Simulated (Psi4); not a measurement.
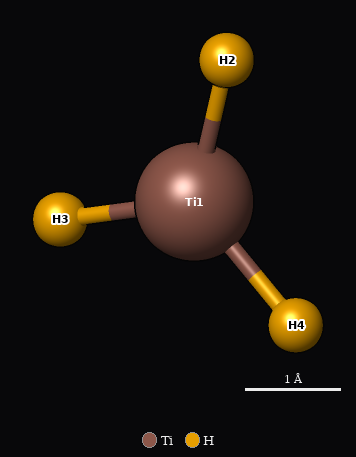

The structure (ball-and-stick view, seen at a tilt; atoms are numbered from 1 in the order of the input). Sticks mark near contacts. Bond lengths as drawn: H–Ti 1.70 Å.

# TiH3: single-point calculation

TiH3, multiplicity 2, computed with HF/def2-SVP, UHF (Psi4 1.11).

The geometry comes from this level: GFN2-xTB.

### The program's output
```
Psi4 1.11 release

   => Loading Basis Set <=

    Name: DEF2-SVP
    Role: ORBITAL
    Keyword: BASIS

         ---------------------------------------------------------
                                   SCF
                              UHF Reference
                        1 Threads,   1525 MiB Core
         ---------------------------------------------------------

  ==> Geometry <==

    Molecular point group: c1
    Full point group: C1

    Geometry (in Angstrom), charge = 0, multiplicity = 2:

       Center              X                  Y                   Z               Mass
    ------------   -----------------  -----------------  -----------------  -----------------
         TI          -0.000011187834     0.000005276545    -0.000010097838    47.947941980000
         H           -0.000011187834     0.000005276545     1.695000902162     1.007825032230
         H           -0.000011187834     1.468026026933    -0.847529570795     1.007825032230
         H            0.000554644281    -1.468282338614    -0.846990920069     1.007825032230

  Running in c1 symmetry.

  Rotational constants: A =      3.88218  B =      3.87993  C =      1.94053 [cm^-1]
  Rotational constants: A = 116384.88214  B = 116317.50925  C =  58175.59433 [MHz]
  Nuclear repulsion =   21.145130444197829

  Charge       = 0
  Multiplicity = 2
  Electrons    = 25
  Nalpha       = 13
  Nbeta        = 12

  ==> Algorithm <==

  SCF Algorithm Type is PK.
  DIIS enabled.
  MOM disabled.
  Fractional occupation disabled.
  Guess Type is SAD.
  Energy threshold   = 1.00e-09
  Density threshold  = 1.00e-08
  Integral threshold = 1.00e-12

  ==> Primary Basis <==

  Basis Set: DEF2-SVP
    Blend: DEF2-SVP
    Number of shells: 20
    Number of basis functions: 46
    Number of Cartesian functions: 51
    Spherical Harmonics?: true
    Max angular momentum: 3

  ==> Integral Setup <==

  Using in-core PK algorithm.
   Calculation information:
      Number of atoms:                   4
      Number of AO shells:              20
      Number of primitives:             44
      Number of atomic orbitals:        51
      Number of basis functions:        46

      Integral cutoff                 1.00e-12
      Number of threads:                 1

  Performing in-core PK
  Using 1169642 doubles for integral storage.
  We computed 22155 shell quartets total.
  Whereas there are 22155 unique shell quartets.

  ==> DiskJK: Disk-Based J/K Matrices <==

    J tasked:                  Yes
    K tasked:                  Yes
    wK tasked:                  No
    Memory [MiB]:             1144
    Schwarz Cutoff:          1E-12

  Minimum eigenvalue in the overlap matrix is 4.0063559947E-02.
  Reciprocal condition number of the overlap matrix is 1.1209558366E-02.
    Using symmetric orthogonalization.

  ==> Pre-Iterations <==

  SCF Guess: Superposition of Atomic Densities via on-the-fly atomic UHF (no occupation information).

   -------------------------
    Irrep   Nso     Nmo
   -------------------------
     A         46      46
   -------------------------
    Total      46      46
   -------------------------

  ==> Iterations <==

                        Total Energy        Delta E     RMS |[F,P]|

   @UHF iter SAD:  -849.05715922922968   -8.49057e+02   0.00000e+00
   @UHF iter   1:  -849.81526372647807   -7.58104e-01   7.47490e-03 ADIIS/DIIS
   @UHF iter   2:  -849.92686234383530   -1.11599e-01   4.20135e-03 ADIIS/DIIS
   @UHF iter   3:  -849.95375290441405   -2.68906e-02   9.21177e-04 ADIIS/DIIS
   @UHF iter   4:  -849.95741693439766   -3.66403e-03   3.44029e-04 ADIIS/DIIS
   @UHF iter   5:  -849.95802228735954   -6.05353e-04   1.29152e-04 ADIIS/DIIS
   @UHF iter   6:  -849.95815000406219   -1.27717e-04   7.16808e-05 DIIS
   @UHF iter   7:  -849.95821024350528   -6.02394e-05   4.02715e-05 DIIS
   @UHF iter   8:  -849.95823547386192   -2.52304e-05   1.16084e-05 DIIS
   @UHF iter   9:  -849.95823664797547   -1.17411e-06   6.14540e-06 DIIS
   @UHF iter  10:  -849.95823698938193   -3.41406e-07   5.71788e-06 DIIS
   @UHF iter  11:  -849.95823744989968   -4.60518e-07   5.39420e-06 DIIS
   @UHF iter  12:  -849.95823840249318   -9.52593e-07   4.96254e-06 DIIS
   @UHF iter  13:  -849.95823936009106   -9.57598e-07   4.72230e-06 DIIS
   @UHF iter  14:  -849.95823984761091   -4.87520e-07   4.63977e-06 DIIS
   @UHF iter  15:  -849.95824145033885   -1.60273e-06   4.33706e-06 DIIS
   @UHF iter  16:  -849.95824894923976   -7.49890e-06   3.93078e-06 DIIS
   @UHF iter  17:  -849.95824998586909   -1.03663e-06   3.29781e-06 DIIS
   @UHF iter  18:  -849.95825124820044   -1.26233e-06   7.31106e-07 DIIS
   @UHF iter  19:  -849.95825132933396   -8.11335e-08   8.04996e-07 DIIS
   @UHF iter  20:  -849.95825133260678   -3.27282e-09   9.81537e-07 DIIS
   @UHF iter  21:  -849.95825133457788   -1.97110e-09   7.44503e-08 DIIS
   @UHF iter  22:  -849.95825133461369   -3.58114e-11   9.38335e-08 DIIS
   @UHF iter  23:  -849.95825133464075   -2.70575e-11   3.00996e-08 DIIS
   @UHF iter  24:  -849.95825133464871   -7.95808e-12   1.66879e-08 DIIS
   @UHF iter  25:  -849.95825133465064   -1.93268e-12   1.08952e-08 DIIS
   @UHF iter  26:  -849.95825133465200   -1.36424e-12   1.02788e-08 DIIS
   @UHF iter  27:  -849.95825133465564   -3.63798e-12   5.03045e-09 DIIS
  Energy and wave function converged.

  ==> Post-Iterations <==

   @Spin Contamination Metric:   2.333713783E-02
   @S^2 Expected:                7.500000000E-01
   @S^2 Observed:                7.733371378E-01
   @S   Expected:                5.000000000E-01
   @S   Observed:                5.000000000E-01

    Orbital Energies [Eh]
    ---------------------

    Alpha Occupied:

       1A   -183.408345     2A    -21.580907     3A    -17.957493
       4A    -17.953336     5A    -17.953335     6A     -3.007933
       7A     -1.958405     8A     -1.921848     9A     -1.921838
      10A     -0.540421    11A     -0.419831    12A     -0.419781
      13A     -0.410416

    Alpha Virtual:

      14A      0.073028    15A      0.076613    16A      0.076635
      17A      0.095805    18A      0.103835    19A      0.103837
      20A      0.225340    21A      0.292729    22A      0.292800
      23A      0.651858    24A      0.651863    25A      0.701940
      26A      0.744240    27A      0.744243    28A      0.827015
      29A      1.017327    30A      1.017560    31A      1.364715
      32A      1.472744    33A      1.546401    34A      1.546538
      35A      1.687806    36A      1.687840    37A      1.715610
      38A      1.940719    39A      1.940894    40A      2.029355
      41A      2.085281    42A      2.085412    43A      2.220429
      44A      2.313409    45A      2.313444    46A      2.612646

    Beta Occupied:

       1A   -183.407906     2A    -21.561932     3A    -17.940980
       4A    -17.940977     5A    -17.926401     6A     -2.937759
       7A     -1.861538     8A     -1.861534     9A     -1.822286
      10A     -0.466435    11A     -0.423944    12A     -0.423904

    Beta Virtual:

      13A      0.053489    14A      0.108032    15A      0.108046
      16A      0.123159    17A      0.123163    18A      0.128591
      19A      0.132631    20A      0.277119    21A      0.302445
      22A      0.302509    23A      0.654955    24A      0.654957
      25A      0.737183    26A      0.755936    27A      0.755938
      28A      0.892384    29A      1.027006    30A      1.027243
      31A      1.369303    32A      1.513508    33A      1.549317
      34A      1.549456    35A      1.717214    36A      1.717245
      37A      1.721559    38A      1.938022    39A      1.938192
      40A      2.056193    41A      2.084049    42A      2.084180
      43A      2.225238    44A      2.323965    45A      2.323994
      46A      2.618666

    Final Occupation by Irrep:
              A
    DOCC [    12 ]
    SOCC [     1 ]
    NA   [    13 ]
    NB   [    12 ]

  @UHF Final Energy:  -849.95825133465564

   => Energetics <=

    Nuclear Repulsion Energy =             21.1451304441978287
    One-Electron Energy =               -1204.1772790494842411
    Two-Electron Energy =                 333.0738972706308800
    Total Energy =                       -849.9582513346556425

  UHF NO Occupations:
  HONO-2 :   11  A 1.9956817
  HONO-1 :   12  A 1.9956754
  HONO-0 :   13  A 1.0000000
  LUNO+0 :   14  A 0.0043246
  LUNO+1 :   15  A 0.0043183
  LUNO+2 :   16  A 0.0026276
  LUNO+3 :   17  A 0.0003640

Computation Completed

Properties will be evaluated at   0.000000,   0.000000,   0.000000 [a0]

Properties computed using the SCF density matrix

 Multipole Moments:

 ------------------------------------------------------------------------------------
     Multipole            Electronic (a.u.)      Nuclear  (a.u.)        Total (a.u.)
 ------------------------------------------------------------------------------------

 L = 1.  Multiply by 2.5417464519 to convert [e a0] to [Debye]
 Dipole X            :         -0.0010913            0.0005407           -0.0005505
 Dipole Y            :          0.0004268           -0.0002550            0.0001718
 Dipole Z            :         -0.0008106            0.0004880           -0.0003225
 Magnitude           :                                                    0.0006608

 ------------------------------------------------------------------------------------

	total time  =          2 seconds =       0.03 minutes

Properties will be evaluated at   0.000000,   0.000000,   0.000000 [a0]

Properties computed using the SCF density matrix

 Multipole Moments:

 ------------------------------------------------------------------------------------
     Multipole            Electronic (a.u.)      Nuclear  (a.u.)        Total (a.u.)
 ------------------------------------------------------------------------------------

 L = 1.  Multiply by 2.5417464519 to convert [e a0] to [Debye]
 Dipole X            :         -0.0010913            0.0005407           -0.0005505
 Dipole Y            :          0.0004268           -0.0002550            0.0001718
 Dipole Z            :         -0.0008106            0.0004880           -0.0003225
 Magnitude           :                                                    0.0006608

 L = 2.  Multiply by 1.3450342976 to convert [e a0^2] to [Debye ang]
 Quadrupole XX       :        -13.1734311            0.0000011          -13.1734300
 Quadrupole XY       :          0.0042681           -0.0029668            0.0013013
 Quadrupole XZ       :          0.0024624           -0.0017115            0.0007510
 Quadrupole YY       :        -35.1765465           15.3946942          -19.7818523
 Quadrupole YZ       :          0.0030928           -0.0020166            0.0010762
 Quadrupole ZZ       :        -35.1643655           15.3867472          -19.7776183
 Traceless XX        :         14.6646833          -10.2604797            4.4042035
 Traceless YY        :         -7.3384322            5.1342134           -2.2042188
 Traceless ZZ        :         -7.3262511            5.1262664           -2.1999848

 ------------------------------------------------------------------------------------
  Mulliken Charges: (a.u.)
   Center  Symbol    Alpha    Beta     Spin     Total
       1    TI    11.20814  9.95574  1.25240  0.83613
       2     H     0.59726  0.68142 -0.08416 -0.27867
       3     H     0.59732  0.68142 -0.08410 -0.27874
       4     H     0.59729  0.68142 -0.08413 -0.27871

   Total alpha = 13.00000, Total beta = 12.00000, Total charge =  0.00000

  Lowdin Charges: (a.u.)
   Center  Symbol    Alpha    Beta     Spin     Total
       1    TI    11.21994 10.08177  1.13817  0.69829
       2     H     0.59333  0.63940 -0.04607 -0.23273
       3     H     0.59338  0.63942 -0.04604 -0.23279
       4     H     0.59336  0.63941 -0.04606 -0.23277

  Total alpha = 13.00000, Total beta = 12.00000, Total charge =  0.00000

  Variable Map:
  ----------------------------------------------------------------------------
  "CURRENT ENERGY"           =>    -849.958251334656
  "CURRENT REFERENCE ENERGY" =>    -849.958251334656
  "DD SOLVATION ENERGY"      =>       0.000000000000
  "HF KINETIC ENERGY"        =>     849.111125254415
  "HF POTENTIAL ENERGY"      =>   -1699.069376589071
  "HF TOTAL ENERGY"          =>    -849.958251334656
  "HF VIRIAL RATIO"          =>       2.000997662208
  "NUCLEAR REPULSION ENERGY" =>      21.145130444198
  "ONE-ELECTRON ENERGY"      =>   -1204.177279049484
  "PCM POLARIZATION ENERGY"  =>       0.000000000000
  "PE ENERGY"                =>       0.000000000000
  "SCF ITERATION ENERGY"     =>    -849.958251334656
  "SCF ITERATIONS"           =>      27.000000000000
  "SCF TOTAL ENERGY"         =>    -849.958251334656
  "TWO-ELECTRON ENERGY"      =>     333.073897270631

  Array Variable Map:
  ----------------------------------------------------------------------------
  "CURRENT DIPOLE"           =>      -0.000550545770 ... -0.000322548976 1 by 3
  "SCF DIPOLE"               =>      -0.000550545770 ... -0.000322548976 1 by 3
  "SCF QUADRUPOLE"           =>     -13.173429973967 ... -19.777618278993 1 by 6
  "SCF TOTAL ENERGIES"       =>    -849.057159229230 ... -849.958251334656 1 by 28

    Psi4 run time: 0:00:01.56
```

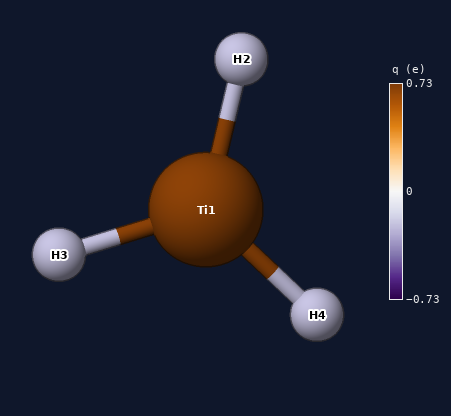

Löwdin charges, as the colour of each atom (ball-and-stick view, seen on its broad side; atoms are numbered from 1 in the order of the input). By element: Ti +0.70 and H −0.23 e.

This output came from the following input.

### Input (calc.inp)
```
memory 1600 MB

molecule m {
  0 2
  Ti
  H 1 1.695011
  H 1 1.695103 2 119.99875
  H 1 1.695065 2 119.97847 3 179.97792
  units angstrom
  symmetry c1
  no_reorient
  no_com
}

set {
  basis def2-SVP
  reference uhf
  puream true
  e_convergence 1e-09
  d_convergence 1e-08
  scf_type pk
  maxiter 200
}

energy_value, wavefunction = energy('scf', return_wfn=True)
oeprop(wavefunction, 'MULLIKEN_CHARGES', 'LOWDIN_CHARGES', 'QUADRUPOLE', title='SCF')
print_variables()
```

Launch command:
```bash
psi4 -i calc.inp -o calc.out -n 1
```

### Results in brief

- outcome: converged
- total energy: −849.958251 hartree
- basis functions: 46
- ⟨S²⟩: 0.773
- dipole moment: 0.00 D
- hardware: 1 thread of Intel Xeon @ 2.90GHz (Ice Lake), 192 GiB of memory available, shared host
- wall time: 2.9 s
- peak memory: 0.21 GiB
